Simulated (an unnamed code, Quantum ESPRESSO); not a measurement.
# HoHg (Pm-3m): electron-phonon coupling, part 2 of 4

Wanted: the coupling constant λ of HoHg (Pm-3m) at ambient pressure.

Quantum ESPRESSO 7.5; DFT PBEsol, scalar-relativistic, plane waves, PseudoDojo norm-conserving, 4f in core pseudopotentials.

So far. Step 2 (A probe with smearing): No gap opens on this mesh, so smearing is kept; the start stands at -1.1 GPa. Step 4 (Ground state): The cell stands at -0.049 GPa, close enough for phonons. The relaxed cell has a = 3.631 Å (conventional setting).

## Step 7: Phonons on a q mesh

Linear response treats each wavevector in the unit cell, with no supercell; the 2×2×2 mesh fixes the range of the force constants to be had. The change of the potential is kept for the electron-phonon matrix elements.

ph.in

```
phonons
 &inputph
    prefix='x',
    outdir='./tmp',
    fildyn='x.dyn',
    tr2_ph=1.0d-18,
    alpha_mix(1)=0.4,
    nmix_ph=8,
    ldisp=.true.,
    nq1=2,
    nq2=2,
    nq3=2,
    electron_phonon='interpolated',
    fildvscf='dvscf',
    el_ph_sigma=0.005,
    el_ph_nsigma=10,
 /
```

Started as:

```
> OMP_NUM_THREADS=1 mpirun -n 4 ph.x -nk 4 -in ph.in > ph.out
```

The program printed:

```text
[banners, grids, parts of the stress and lines that vanish by symmetry left out]
[banner, memory and clock lines left out]
Program PHONON v.7.5

     ./tmp/x.save/

     IMPORTANT: XC functional enforced from input :
     Exchange-correlation= PBESOL
                           (   1   4  10   8   0   0   0)
     Any further DFT definition will be discarded
     Please, verify this is what you really want

     G-vector sticks info

     Reading collected, re-writing distributed wavefunctions in ./tmp/

     Dynamical matrices for ( 2, 2, 2)  uniform grid of q-points
     (   4 q-points):
       N         xq(1)         xq(2)         xq(3)
       1   0.000000000   0.000000000   0.000000000
       2   0.000000000   0.000000000  -0.500000000
       3   0.000000000  -0.500000000  -0.500000000
       4  -0.500000000  -0.500000000  -0.500000000

     Number and degeneracy of irreps per q-point
       N         xq(1)         xq(2)         xq(3)   N irreps
       1   0.000000000   0.000000000   0.000000000       2
        3   3
       2   0.000000000   0.000000000  -0.500000000       4
[...]
3   0.000000000  -0.500000000  -0.500000000       4
[...]
4  -0.500000000  -0.500000000  -0.500000000       2
        3   3

     Saving dvscf to file. Distribute only q points, not irreducible representations.

     Calculation of q =    0.0000000   0.0000000   0.0000000

     phonons

     bravais-lattice index     =            1
     lattice parameter (alat)  =       6.8625  a.u.
     unit-cell volume          =     323.1808 (a.u.)^3
     number of atoms/cell      =            2
     number of atomic types    =            2
     kinetic-energy cut-off    =      58.0000  Ry
     charge density cut-off    =     232.0000  Ry
     convergence threshold     =      1.0E-18
     beta                      =       0.4000
     number of iterations used =            8
     Exchange-correlation= PBESOL
                           (   1   4  10   8   0   0   0)

     celldm(1)=    6.86249  celldm(2)=    0.00000  celldm(3)=    0.00000
     celldm(4)=    0.00000  celldm(5)=    0.00000  celldm(6)=    0.00000

     crystal axes: (cart. coord. in units of alat)
               a(1) = (  1.0000  0.0000  0.0000 )
               a(2) = (  0.0000  1.0000  0.0000 )
               a(3) = (  0.0000  0.0000  1.0000 )

     reciprocal axes: (cart. coord. in units 2 pi/alat)
               b(1) = (  1.0000  0.0000  0.0000 )
               b(2) = (  0.0000  1.0000  0.0000 )
               b(3) = (  0.0000  0.0000  1.0000 )

     Atoms inside the unit cell:

     Cartesian axes

     site n.  atom      mass           positions (alat units)
        1  Ho    164.9303   tau(    1) = (    0.50000    0.50000    0.50000  )
        2  Hg    200.5920   tau(    2) = (    0.00000    0.00000    0.00000  )

     Computing dynamical matrix for
                    q = (   0.0000000   0.0000000   0.0000000 )

     49 Sym.Ops. (with q -> -q+G )

     G cutoff =  276.7528  (  19309 G-vectors)     FFT grid: ( 36, 36, 36)

     number of k points=    35  Gaussian smearing, width (Ry)=  0.0200

     PseudoPot. # 1 for Ho read from file:
     ./pseudo/Ho.upf
     Pseudo is Norm-conserving + core correction, Zval = 11.0

     PseudoPot. # 2 for Hg read from file:
     ./pseudo/Hg.upf
     Pseudo is Norm-conserving + core correction, Zval = 20.0

     Mode symmetry, O_h (m-3m)  point group:

     Atomic displacements:
     There are    2 irreducible representations

     Representation     1      3 modes -  To be done

     Representation     2      3 modes -  To be done

     Alpha used in Ewald sum =   2.2000

     Representation #   1 modes #   1   2   3

     Self-consistent Calculation
      iter #   1   av.it.:   8.6
      thresh= 1.000E-02 alpha_mix =  0.400 |ddv_scf|^2 =  1.561E-05
      iter #   2   av.it.:  12.2
      thresh= 3.951E-04 alpha_mix =  0.400 |ddv_scf|^2 =  1.050E-07
      iter #   3   av.it.:  12.6
      thresh= 3.240E-05 alpha_mix =  0.400 |ddv_scf|^2 =  1.342E-08
      iter #   4   av.it.:  12.8
      thresh= 1.158E-05 alpha_mix =  0.400 |ddv_scf|^2 =  5.232E-10
[...]
End of self-consistent calculation

     Convergence has been achieved

     Representation #   2 modes #   4   5   6

     Self-consistent Calculation
[...]
End of self-consistent calculation

     Convergence has been achieved

     Number of q in the star =    1
     List of q in the star:
[...]
Diagonalizing the dynamical matrix

     q = (    0.000000000   0.000000000   0.000000000 )

 **************************************************************************
     freq (    1) =      -0.209543 [THz] =      -6.989596 [cm-1]
     freq (    2) =      -0.209543 [THz] =      -6.989596 [cm-1]
     freq (    3) =      -0.209543 [THz] =      -6.989596 [cm-1]
     freq (    4) =       2.622590 [THz] =      87.480180 [cm-1]
     freq (    5) =       2.622590 [THz] =      87.480180 [cm-1]
     freq (    6) =       2.622590 [THz] =      87.480180 [cm-1]
 **************************************************************************

     Mode symmetry, O_h (m-3m)  point group:

     freq (   1-   3) =         -7.0  [cm-1]   --> T_1u G_15  G_4- I
     freq (   4-   6) =         87.5  [cm-1]   --> T_1u G_15  G_4- I
     Electron-phonon interaction  ...

     [... narrower broadenings left out ...]
     Gaussian Broadening:   0.020 Ry, ngauss=   0
     DOS = 13.634341 states/spin/Ry/Unit Cell at Ef= 14.603558 eV
     lambda(    1)=  0.0000   gamma=    0.03 GHz
     lambda(    2)=  0.0000   gamma=    0.03 GHz
     lambda(    3)=  0.0000   gamma=    0.03 GHz
     lambda(    4)=  0.0029   gamma=    0.26 GHz
     lambda(    5)=  0.0029   gamma=    0.26 GHz
     lambda(    6)=  0.0029   gamma=    0.26 GHz
     [... wider broadenings left out ...]

     Number of q in the star =    1
     List of q in the star:
[...]
Calculation of q =    0.0000000   0.0000000  -0.5000000
     [... set-up and bands at k+q left out ...]

     Mode symmetry, D_4h(4/mmm) point group:

     Atomic displacements:
     There are    4 irreducible representations

     Representation     1      1 modes -  To be done

     Representation     2      2 modes -  To be done

[...]
Message from routine init_vloc:
     Interpolation table for Vloc re-allocated

     Alpha used in Ewald sum =   2.2000

     Representation #   1 mode #   1

     Self-consistent Calculation

[...]
[... iterations left out ...]
[...]
End of self-consistent calculation

     Convergence has been achieved

     Representation #   2 modes #   2   3

     Self-consistent Calculation

[...]
[... iterations left out ...]
[...]
End of self-consistent calculation

     Convergence has been achieved

     Representation #   3 mode #   4

[...]
[... iterations left out ...]
[...]
Convergence has been achieved

     Representation #   4 modes #   5   6

[...]
[... iterations left out ...]
[...]
Convergence has been achieved

     Number of q in the star =    3
     List of q in the star:
[...]
Diagonalizing the dynamical matrix

     q = (    0.000000000   0.000000000  -0.500000000 )

 **************************************************************************
     freq (    1) =       1.783542 [THz] =      59.492567 [cm-1]
     freq (    2) =       1.783542 [THz] =      59.492567 [cm-1]
     freq (    3) =       2.023107 [THz] =      67.483596 [cm-1]
     freq (    4) =       2.247613 [THz] =      74.972314 [cm-1]
     freq (    5) =       2.247613 [THz] =      74.972314 [cm-1]
     freq (    6) =       3.342902 [THz] =     111.507205 [cm-1]
 **************************************************************************

     Mode symmetry, D_4h(4/mmm) point group:

     freq (   1-   2) =         59.5  [cm-1]   --> E_u  X_5' M_5'
     freq (   3-   3) =         67.5  [cm-1]   --> A_2u X_4' M_4'
     freq (   4-   5) =         75.0  [cm-1]   --> E_g  X_5  M_5
     freq (   6-   6) =        111.5  [cm-1]   --> A_1g X_1  M_1
     Electron-phonon interaction  ...

     [... narrower broadenings left out ...]
     Gaussian Broadening:   0.020 Ry, ngauss=   0
     DOS = 13.634341 states/spin/Ry/Unit Cell at Ef= 14.603558 eV
     lambda(    1)=  0.0303   gamma=    1.26 GHz
     lambda(    2)=  0.0307   gamma=    1.27 GHz
     lambda(    3)=  0.1883   gamma=   10.03 GHz
     lambda(    4)=  0.0376   gamma=    2.47 GHz
     lambda(    5)=  0.0376   gamma=    2.47 GHz
     lambda(    6)=  0.0939   gamma=   13.67 GHz
     [... wider broadenings left out ...]

     Number of q in the star =    3
     List of q in the star:
[...]
Calculation of q =    0.0000000  -0.5000000  -0.5000000
     [... set-up and bands at k+q left out ...]

     Mode symmetry, D_4h(4/mmm) point group:

     Atomic displacements:
     There are    4 irreducible representations

[...]
Alpha used in Ewald sum =   2.2000

     Representation #   1 mode #   1

[...]
Convergence has been achieved

     Representation #   2 mode #   2

[...]
Convergence has been achieved

     Representation #   3 modes #   3   4

[...]
Convergence has been achieved

     Representation #   4 modes #   5   6

[...]
Convergence has been achieved

     Number of q in the star =    3
     List of q in the star:
[...]
Diagonalizing the dynamical matrix

     q = (    0.000000000  -0.500000000  -0.500000000 )

 **************************************************************************
     freq (    1) =       0.781347 [THz] =      26.062935 [cm-1]
     freq (    2) =       0.781347 [THz] =      26.062935 [cm-1]
     freq (    3) =       1.584357 [THz] =      52.848456 [cm-1]
     freq (    4) =       1.702444 [THz] =      56.787417 [cm-1]
     freq (    5) =       3.600852 [THz] =     120.111509 [cm-1]
     freq (    6) =       3.600852 [THz] =     120.111509 [cm-1]
 **************************************************************************

     Mode symmetry, D_4h(4/mmm) point group:

     freq (   1-   2) =         26.1  [cm-1]   --> E_u  X_5' M_5'
     freq (   3-   3) =         52.8  [cm-1]   --> B_1u X_2' M_2'
     freq (   4-   4) =         56.8  [cm-1]   --> A_2u X_4' M_4'
     freq (   5-   6) =        120.1  [cm-1]   --> E_u  X_5' M_5'
     Electron-phonon interaction  ...

     [... narrower broadenings left out ...]
     Gaussian Broadening:   0.020 Ry, ngauss=   0
     DOS = 13.634341 states/spin/Ry/Unit Cell at Ef= 14.603558 eV
     lambda(    1)=  0.5022   gamma=    3.99 GHz
     lambda(    2)=  0.5011   gamma=    3.98 GHz
     lambda(    3)=  0.0097   gamma=    0.32 GHz
     lambda(    4)=  0.0188   gamma=    0.71 GHz
     lambda(    5)=  0.0577   gamma=    9.73 GHz
     lambda(    6)=  0.0574   gamma=    9.68 GHz
     [... wider broadenings left out ...]

     Number of q in the star =    3
     List of q in the star:
[...]
Calculation of q =   -0.5000000  -0.5000000  -0.5000000
     [... set-up and bands at k+q left out ...]

     Mode symmetry, O_h (m-3m)  point group:

     Atomic displacements:
     There are    2 irreducible representations

     Representation     1      3 modes -  To be done

     Representation     2      3 modes -  To be done

     Alpha used in Ewald sum =   2.2000

     Representation #   1 modes #   1   2   3

     Self-consistent Calculation

[...]
[... iterations left out ...]
[...]
End of self-consistent calculation

     Convergence has been achieved

     Representation #   2 modes #   4   5   6

     Self-consistent Calculation

      iter #   1   av.it.:   8.6
      thresh= 1.000E-02 alpha_mix =  0.400 |ddv_scf|^2 =  3.178E-05

      [... iterations left out ...]
      iter #  10   av.it.:  13.0
      thresh= 3.316E-10 alpha_mix =  0.400 |ddv_scf|^2 =  5.218E-20

     End of self-consistent calculation

     Convergence has been achieved

     Number of q in the star =    1
     List of q in the star:
          1  -0.500000000  -0.500000000  -0.500000000

     Diagonalizing the dynamical matrix

     q = (   -0.500000000  -0.500000000  -0.500000000 )

 **************************************************************************
     freq (    1) =       1.826272 [THz] =      60.917863 [cm-1]
     freq (    2) =       1.826272 [THz] =      60.917863 [cm-1]
     freq (    3) =       1.826272 [THz] =      60.917863 [cm-1]
     freq (    4) =       3.102612 [THz] =     103.491991 [cm-1]
     freq (    5) =       3.102612 [THz] =     103.491991 [cm-1]
     freq (    6) =       3.102612 [THz] =     103.491991 [cm-1]
 **************************************************************************

     Mode symmetry, O_h (m-3m)  point group:

     freq (   1-   3) =         60.9  [cm-1]   --> T_1u G_15  G_4-
     freq (   4-   6) =        103.5  [cm-1]   --> T_2g G_25' G_5+
     Electron-phonon interaction  ...

     [... narrower broadenings left out ...]
     Gaussian Broadening:   0.020 Ry, ngauss=   0
     DOS = 13.634341 states/spin/Ry/Unit Cell at Ef= 14.603558 eV
     lambda(    1)=  0.2165   gamma=    9.40 GHz
     lambda(    2)=  0.2141   gamma=    9.30 GHz
     lambda(    3)=  0.2158   gamma=    9.37 GHz
     lambda(    4)=  0.0203   gamma=    2.55 GHz
     lambda(    5)=  0.0204   gamma=    2.56 GHz
     lambda(    6)=  0.0203   gamma=    2.54 GHz
     [... wider broadenings left out ...]

     Number of q in the star =    1
     List of q in the star:
          1  -0.500000000  -0.500000000  -0.500000000


[key lines of the parts left out:]
the Fermi energy is    14.6052 ev
```

This step gave:

- largest acoustic frequency at the zone centre before the sum rule: -6.99 cm⁻¹
- highest optical zone-centre mode (no LO-TO term): 87.48 cm⁻¹
- lowest optical zone-centre mode: 87.48 cm⁻¹
- lowest mode on the q mesh (acoustic ones at the zone centre apart): 26.06 cm⁻¹

Frequencies (cm⁻¹) at each irreducible wavevector; negative means imaginary. Frequencies by wavevector:

| q (fractions) | star | mode 1 | mode 2 | mode 3 | mode 4 | mode 5 | mode 6 |
| --- | --- | --- | --- | --- | --- | --- | --- |
| 0 0 0 | 1 | -6.99 | -6.99 | -6.99 | 87.48 | 87.48 | 87.48 |
| 0 0 -0.5 | 3 | 59.49 | 59.49 | 67.48 | 74.97 | 74.97 | 111.5 |
| 0 -0.5 -0.5 | 3 | 26.06 | 26.06 | 52.85 | 56.79 | 120.1 | 120.1 |
| -0.5 -0.5 -0.5 | 1 | 60.92 | 60.92 | 60.92 | 103.5 | 103.5 | 103.5 |

Couplings of single modes at a Gaussian broadening of 0.02 Ry, as ph.x prints them; it sets λ to zero for modes under 20 cm⁻¹. Mode couplings:

```
 q (fractions)  mode  frequency (cm⁻¹)       λ  linewidth γ (GHz)
      0 0 -0.5     1             59.49  0.0303               1.26
      0 0 -0.5     2             59.49  0.0307               1.27
      0 0 -0.5     3             67.48  0.1883              10.03
      0 0 -0.5     4             74.97  0.0376               2.47
      0 0 -0.5     5             74.97  0.0376               2.47
      0 0 -0.5     6             111.5  0.0939              13.67
   0 -0.5 -0.5     1             26.06  0.5022               3.99
   0 -0.5 -0.5     2             26.06  0.5011               3.98
   0 -0.5 -0.5     3             52.85  0.0097               0.32
   0 -0.5 -0.5     4             56.79  0.0188               0.71
   0 -0.5 -0.5     5             120.1  0.0577               9.73
   0 -0.5 -0.5     6             120.1  0.0574               9.68
-0.5 -0.5 -0.5     1             60.92  0.2165                9.4
-0.5 -0.5 -0.5     2             60.92  0.2141                9.3
-0.5 -0.5 -0.5     3             60.92  0.2158               9.37
-0.5 -0.5 -0.5     4             103.5  0.0203               2.55
-0.5 -0.5 -0.5     5             103.5  0.0204               2.56
-0.5 -0.5 -0.5     6             103.5  0.0203               2.54
```

Optical modes; normalised displacements of the dynamical-matrix file. Modes at Γ, with each element's share of the kinetic energy:

| mode | frequency (cm⁻¹) | symmetry | Ho % | Hg % |
| --- | --- | --- | --- | --- |
| 1 | 87.5 | T1u | 55 | 45 |
| 2 | 87.5 | T1u | 55 | 45 |
| 3 | 87.5 | T1u | 55 | 45 |

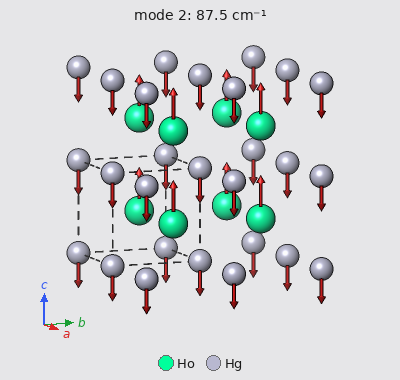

Displacement patterns of mode 2 at Γ; arrows are exaggerated. 2×2×2 cells are drawn. Some periodic images of atoms are drawn too.

The acoustic modes at Γ come out as far as 7.0 cm⁻¹ from zero, where they should vanish, a small numerical error.

## Step 8: Force constants in real space

The dynamical matrices of the mesh are Fourier-transformed to force constants in real space.

q2r.in

```
 &input
    fildyn='x.dyn',
    zasr='crystal',
    flfrc='x.fc',
    la2F=.true.,
 /
```

Started as:

```
> q2r.x < q2r.in > q2r.out
```

The program printed:

```text
[banners, grids, parts of the stress and lines that vanish by symmetry left out]
[banner, memory and clock lines left out]
Program Q2R v.7.5

  reading grid info from file x.dyn0

  reading force constants from file x.dyn1
  Dielectric Tensor not found
  nqs=            1
 q=   0.00000000  0.00000000  0.00000000
  reading force constants from file x.dyn2
  nqs=            3
 q=   0.00000000  0.00000000 -0.50000000
[...]
reading force constants from file x.dyn3
  nqs=            3
[...]
q=  -0.50000000  0.00000000 -0.50000000
  reading force constants from file x.dyn4
  nqs=            1
 q=  -0.50000000 -0.50000000 -0.50000000

      q-space grid ok, #points =    8

      fft-check success (sum of imaginary terms < 10^-12)

   Preparing gamma for a2F

 Broadening =      0.005
      q-space grid ok, #points =    8

      fft-check success (sum of imaginary terms < 10^-12)

 Broadening =      0.010
[...]
Broadening =      0.045
      q-space grid ok, #points =    8

      fft-check success (sum of imaginary terms < 10^-12)

 Broadening =      0.050
      q-space grid ok, #points =    8

      fft-check success (sum of imaginary terms < 10^-12)
```

(Continued in part 3 of 4.)

[Host names and launcher messages were left out of these logs when they were recorded.]

[Logs are printed without paths, hosts, clocks, repeated set-up lines and the standing remarks that a program may print on its own settings, such as how far it seeks lower states.]

[Hosts, paths, dates, database ids (printed as entryN), source tags and the programs' standing remarks are cut or masked in the printed files.]
